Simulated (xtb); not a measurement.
**Run report: C$_{2}$H$_{4}$OSSi, geometry relaxation (part 1 of 3)**

The run: geometry relaxation of C$_{2}$H$_{4}$OSSi. Method and program: GFN2-xTB (xtb 6.7.1).

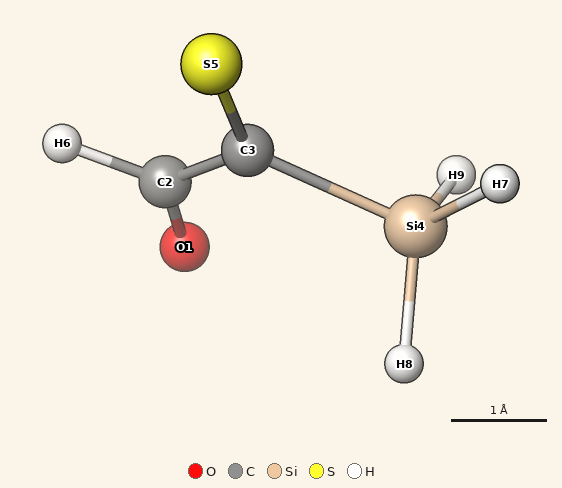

Fig. 1: The structure as given in the input (ball-and-stick view, seen at an oblique angle; atoms are numbered from 1 in the order of the input).

Input file (start.xyz):
```
9

O     -0.66014     1.02827     1.56348
C     -1.23092     0.33154     0.74298
C     -0.67820    -0.32765    -0.22860
Si     1.25872    -0.05094    -0.36837
S     -1.56369    -1.23260    -1.43777
H     -2.39576     0.24454     0.80838
H      1.74416    -0.85772    -1.58886
H      1.53758     1.36667    -0.51900
H      1.76494    -0.56002     0.87067
```

File xtb.inp:
```
$chrg 0
$spin 0
$end
```

Machine: 1 thread of AMD EPYC (Zen 5), 64 GiB of memory available, shared host.

Launched with:
```bash
xtb start.xyz --opt loose --gfn 2 --input xtb.inp -P 1 > start.out
```

What the program printed:
```
* xtb version 6.7.1
   ID    Z sym.   atoms
    1    8 O      1
    2    6 C      2, 3
    3   14 Si     4
    4   16 S      5
    5    1 H      6-9

           -------------------------------------------------
          |                Calculation Setup                |
           -------------------------------------------------

          program call               : xtb start.xyz --opt loose --gfn 2 --input xtb.inp -P 1
          coordinate file            : start.xyz
          omp threads                :                     1

           -------------------------------------------------
          |                 G F N 2 - x T B                 |
           -------------------------------------------------

      * Hamiltonian:
        H0-scaling (s, p, d)           1.850000    2.230000    2.230000
        zeta-weighting                 0.500000
      * Dispersion:
        s8                             2.700000
        a1                             0.520000
        a2                             5.000000
        s9                             5.000000
      * Repulsion:
        kExp                           1.500000    1.000000
        rExp                           1.000000
      * Coulomb:
        alpha                          2.000000
        third order                    shell-resolved
        anisotropic                    true
        a3                             3.000000
        a5                             4.000000
        cn-shift                       1.200000
        cn-exp                         4.000000
        max-rad                        5.000000

          ...................................................
          :                      SETUP                      :
          :.................................................:
          :  # basis functions                  36          :
          :  # atomic orbitals                  34          :
          :  # shells                           16          :
          :  # electrons                        28          :
          :  max. iterations                   250          :
          :  Hamiltonian                  GFN2-xTB          :
          :  restarted?                      false          :
          :  GBSA solvation                  false          :
          :  PC potential                    false          :
          :  electronic temp.          300.0000000     K    :
          :  accuracy                    1.0000000          :
          :  -> integral cutoff          0.2500000E+02      :
          :  -> integral neglect         0.1000000E-07      :
          :  -> SCF convergence          0.1000000E-05 Eh   :
          :  -> wf. convergence          0.1000000E-03 e    :
          :  Broyden damping             0.4000000          :
          :  net charge                          0          :
          :  unpaired electrons                  0          :
          ...................................................

 iter      E             dE          RMSdq      gap      omega  full diag
   1    -15.3383750 -0.153384E+02  0.801E+00    0.59       0.0  T
   2    -15.3994900 -0.611150E-01  0.471E+00    0.21       1.0  T
   3    -15.3370000  0.624900E-01  0.426E+00    0.36       1.0  T
   4    -15.3623333 -0.253333E-01  0.689E+00    0.02       1.0  T
   5    -15.3986394 -0.363061E-01  0.435E+00    0.03       1.0  T
   6    -15.3107816  0.878578E-01  0.950E+00    0.08       1.0  T
   7    -15.4155913 -0.104810E+00  0.103E+00    0.11       1.0  T
   8    -15.4163555 -0.764176E-03  0.261E-01    0.13       1.0  T
   9    -15.4163882 -0.327160E-04  0.303E-01    0.12       1.0  T
  10    -15.4163602  0.280382E-04  0.293E-01    0.12       1.0  T
  11    -15.4164400 -0.798436E-04  0.157E-01    0.12       1.0  T
  12    -15.4164706 -0.305518E-04  0.686E-02    0.13       1.0  T
  13    -15.4164722 -0.166833E-05  0.430E-02    0.13       1.0  T
  14    -15.4164736 -0.135606E-05  0.233E-02    0.13       1.4  T
  15    -15.4164740 -0.377533E-06  0.150E-02    0.13       2.2  T
  16    -15.4164741 -0.128968E-06  0.931E-03    0.13       3.6  T
  17    -15.4164742 -0.766888E-07  0.309E-03    0.13      10.8  T
  18    -15.4164742 -0.728298E-08  0.114E-03    0.13      29.3  T
  19    -15.4164742 -0.128514E-08  0.103E-04    0.13     322.6  T
  20    -15.4164742 -0.719425E-11  0.315E-05    0.13    1056.6  T

   *** convergence criteria satisfied after 20 iterations ***

         #    Occupation            Energy/Eh            Energy/eV
      -------------------------------------------------------------
         1        2.0000           -0.7566107             -20.5884
       ...           ...                  ...                  ...
         8        2.0000           -0.5137511             -13.9799
         9        2.0000           -0.4605375             -12.5319
        10        2.0000           -0.4547556             -12.3745
        11        2.0000           -0.4476942             -12.1824
        12        2.0000           -0.4469772             -12.1629
        13        2.0000           -0.4200267             -11.4295
        14        1.8483           -0.3841723             -10.4539 (HOMO)
        15        0.1517           -0.3794225             -10.3246 (LUMO)
        16                         -0.2305566              -6.2738
        17                         -0.2185248              -5.9464
        18                         -0.2019874              -5.4964
        19                         -0.1872086              -5.0942
       ...                                ...                  ...
        34                          0.7230526              19.6753
      -------------------------------------------------------------
                  HL-Gap            0.0047498 Eh            0.1292 eV
             Fermi-level           -0.3817974 Eh          -10.3892 eV

 SCC (total)                   0 d,  0 h,  0 min,  0.004 sec
 SCC setup                      ...        0 min,  0.000 sec (  0.943%)
 Dispersion                     ...        0 min,  0.000 sec (  0.503%)
 classical contributions        ...        0 min,  0.000 sec (  0.235%)
 integral evaluation            ...        0 min,  0.001 sec ( 11.796%)
 iterations                     ...        0 min,  0.003 sec ( 64.492%)
 molecular gradient             ...        0 min,  0.001 sec ( 21.119%)
 printout                       ...        0 min,  0.000 sec (  0.758%)

         :::::::::::::::::::::::::::::::::::::::::::::::::::::
         ::                     SUMMARY                     ::
         :::::::::::::::::::::::::::::::::::::::::::::::::::::
         :: total energy             -15.266509797907 Eh    ::
         :: gradient norm              0.229976447173 Eh/a0 ::
         :: HOMO-LUMO gap              0.129247710501 eV    ::
         ::.................................................::
         :: SCC energy               -15.416468299128 Eh    ::
         :: -> isotropic ES            0.033889972928 Eh    ::
         :: -> anisotropic ES          0.001991695697 Eh    ::
         :: -> anisotropic XC          0.004125815663 Eh    ::
         :: -> dispersion             -0.006708247628 Eh    ::
         :: repulsion energy           0.149958501221 Eh    ::
         :: add. restraining           0.000000000000 Eh    ::
         :: total charge              -0.000000000000 e     ::
         :::::::::::::::::::::::::::::::::::::::::::::::::::::

      -----------------------------------------------------------
     |                   =====================                   |
     |                        A N C O P T                        |
     |                   =====================                   |
     |               Approximate Normal Coordinate               |
     |                Rational Function Optimizer                |
      -----------------------------------------------------------
      -----------------------------------------------------------
     |                   =====================                   |
     |                        A N C O P T                        |
     |                   =====================                   |
     |               Approximate Normal Coordinate               |
     |                Rational Function Optimizer                |
      -----------------------------------------------------------

          ...................................................
          :                      SETUP                      :
          :.................................................:
          :   optimization level             loose          :
          :   max. optcycles                   200          :
          :   ANC micro-cycles                  20          :
          :   degrees of freedom                21          :
          :.................................................:
          :   RF solver                   davidson          :
          :   write xtbopt.log                true          :
          :   linear?                        false          :
          :   energy convergence         0.5000000E-04 Eh   :
          :   grad. convergence          0.4000000E-02 Eh/α :
          :   maxmium RF displ.          1.0000000          :
          :   Hlow (freq-cutoff)         0.1000000E-01      :
          :   Hmax (freq-cutoff)         5.0000000          :
          :   S6 in model hess.         20.0000000          :
          ...................................................

generating ANC from exact Hessian ...
Using Lindh-Hessian (1995)
 Shifting diagonal of input Hessian by    8.1196546388234443E-003
 Lowest  eigenvalues of input Hessian
    0.000000    0.000000    0.000000    0.000000    0.000000    0.000000
    0.010000    0.013009    0.013784    0.019742    0.020279    0.027803
    0.028866    0.041476    0.046256    0.061188    0.081509    0.149293
 Highest eigenvalues
    0.547769    0.618336    0.662372    1.215826    1.690541    2.374255

........................................................................
.............................. CYCLE    1 ..............................
........................................................................

 iter      E             dE          RMSdq      gap      omega  full diag
   1    -15.4164742 -0.154165E+02  0.981E-07    0.13       0.0  T
   2    -15.4164742 -0.195399E-13  0.130E-06    0.13   25739.2  T
   3    -15.4164742  0.000000E+00  0.638E-07    0.13   52226.5  T
     SCC iter.                  ...        0 min,  0.001 sec
     gradient                   ...        0 min,  0.001 sec
 * total energy  :   -15.2665098 Eh     change       -0.1023182E-11 Eh
   gradient norm :     0.2299767 Eh/α   predicted     0.0000000E+00 (-100.00%)
   displ. norm   :     0.2006869 α      lambda       -0.3300782E-01
   maximum displ.:     0.1010374 α      in ANC's #20, #9, #14, ...

........................................................................
.............................. CYCLE    2 ..............................
........................................................................

 iter      E             dE          RMSdq      gap      omega  full diag
   1    -15.4234771 -0.154235E+02  0.814E-01    0.32       0.0  T
   2    -15.4229289  0.548212E-03  0.630E-01    0.19       1.0  T
   3    -15.4236249 -0.696010E-03  0.436E-01    0.25       1.0  T
   4    -15.4243169 -0.692010E-03  0.112E-01    0.20       1.0  T
   5    -15.4242975  0.194283E-04  0.895E-02    0.21       1.0  T
   6    -15.4243206 -0.231279E-04  0.153E-02    0.21       2.2  T
   7    -15.4243209 -0.225032E-06  0.999E-03    0.21       3.3  T
   8    -15.4243209 -0.565393E-07  0.442E-03    0.21       7.5  T
   9    -15.4243209 -0.116267E-07  0.202E-03    0.21      16.5  T
  10    -15.4243209 -0.738869E-08  0.126E-03    0.21      26.5  T
  11    -15.4243209 -0.193797E-09  0.726E-04    0.21      45.9  T
  12    -15.4243209 -0.692561E-09  0.101E-04    0.21     330.8  T
     SCC iter.                  ...        0 min,  0.002 sec
     gradient                   ...        0 min,  0.001 sec
 * total energy  :   -15.2896068 Eh     change       -0.2309698E-01 Eh
   gradient norm :     0.1025297 Eh/α   predicted    -0.1716861E-01 ( -25.67%)
   displ. norm   :     0.1924676 α      lambda       -0.1292250E-01
   maximum displ.:     0.0797970 α      in ANC's #20, #14, #5, ...

........................................................................
.............................. CYCLE    3 ..............................
........................................................................

 iter      E             dE          RMSdq      gap      omega  full diag
   1    -15.4399189 -0.154399E+02  0.743E-01    0.41       0.0  T
   2    -15.4400035 -0.846867E-04  0.421E-01    0.35       1.0  T
   3    -15.4401319 -0.128376E-03  0.269E-01    0.38       1.0  T
   4    -15.4402488 -0.116919E-03  0.167E-01    0.35       1.0  T
   5    -15.4403016 -0.527820E-04  0.327E-02    0.35       1.0  T
   6    -15.4403014  0.206031E-06  0.138E-02    0.36       2.4  T
   7    -15.4403018 -0.390456E-06  0.320E-03    0.36      10.4  T
   8    -15.4403018 -0.601110E-08  0.194E-03    0.36      17.2  T
   9    -15.4403018 -0.559757E-08  0.392E-04    0.36      85.1  T
  10    -15.4403018 -0.965681E-10  0.197E-04    0.36     169.5  T
     SCC iter.                  ...        0 min,  0.001 sec
     gradient                   ...        0 min,  0.001 sec
 * total energy  :   -15.2962505 Eh     change       -0.6643672E-02 Eh
   gradient norm :     0.0238376 Eh/α   predicted    -0.6700597E-02 (   0.86%)
   displ. norm   :     0.0871930 α      lambda       -0.1019940E-02
   maximum displ.:     0.0637060 α      in ANC's #11, #10, #2, ...

........................................................................
.............................. CYCLE    4 ..............................
........................................................................

 iter      E             dE          RMSdq      gap      omega  full diag
   1    -15.4381297 -0.154381E+02  0.643E-01    0.39       0.0  T
   2    -15.4382703 -0.140648E-03  0.188E-01    0.38       1.0  T
   3    -15.4382756 -0.531947E-05  0.110E-01    0.38       1.0  T
   4    -15.4382745  0.110330E-05  0.224E-02    0.38       1.5  T
   5    -15.4382760 -0.144355E-05  0.139E-02    0.38       2.4  T
   6    -15.4382763 -0.273421E-06  0.600E-03    0.38       5.6  T
   7    -15.4382763 -0.197062E-07  0.274E-03    0.38      12.2  T
   8    -15.4382763 -0.248960E-07  0.112E-03    0.38      29.8  T
   9    -15.4382763 -0.114204E-08  0.336E-04    0.38      99.3  T
  10    -15.4382763 -0.137868E-09  0.211E-04    0.38     158.3  T
     SCC iter.                  ...        0 min,  0.001 sec
     gradient                   ...        0 min,  0.001 sec
 * total energy  :   -15.2965608 Eh     change       -0.3103141E-03 Eh
   gradient norm :     0.0114821 Eh/α   predicted    -0.5138483E-03 (  65.59%)
   displ. norm   :     0.0683759 α      lambda       -0.5041964E-03
   maximum displ.:     0.0382822 α      in ANC's #11, #2, #5, ...

........................................................................
.............................. CYCLE    5 ..............................
........................................................................

 iter      E             dE          RMSdq      gap      omega  full diag
   1    -15.4360481 -0.154360E+02  0.499E-01    0.39       0.0  T
   2    -15.4361331 -0.850176E-04  0.138E-01    0.38       1.0  T
   3    -15.4361366 -0.341111E-05  0.729E-02    0.38       1.0  T
   4    -15.4361309  0.561711E-05  0.384E-02    0.38       1.0  T
   5    -15.4361372 -0.627829E-05  0.728E-03    0.38       4.6  T
   6    -15.4361372  0.470085E-07  0.442E-03    0.38       7.5  T
   7    -15.4361372 -0.562559E-07  0.134E-03    0.38      24.9  T
   8    -15.4361372 -0.347955E-08  0.732E-04    0.38      45.5  T
   9    -15.4361372 -0.673246E-09  0.146E-04    0.38     228.5  T
     SCC iter.                  ...        0 min,  0.001 sec
     gradient                   ...        0 min,  0.001 sec
 * total energy  :   -15.2967821 Eh     change       -0.2213440E-03 Eh
   gradient norm :     0.0042966 Eh/α   predicted    -0.2532772E-03 (  14.43%)
   displ. norm   :     0.0339800 α      lambda       -0.6194686E-04
   maximum displ.:     0.0208009 α      in ANC's #2, #9, #5, ...

........................................................................
.............................. CYCLE    6 ..............................
........................................................................
```

The xtb run behind this (9 atoms in its input) took 0.04 s on one thread of AMD EPYC 9R45 (Zen 5). The machine was shared with other jobs, which can slow a run.
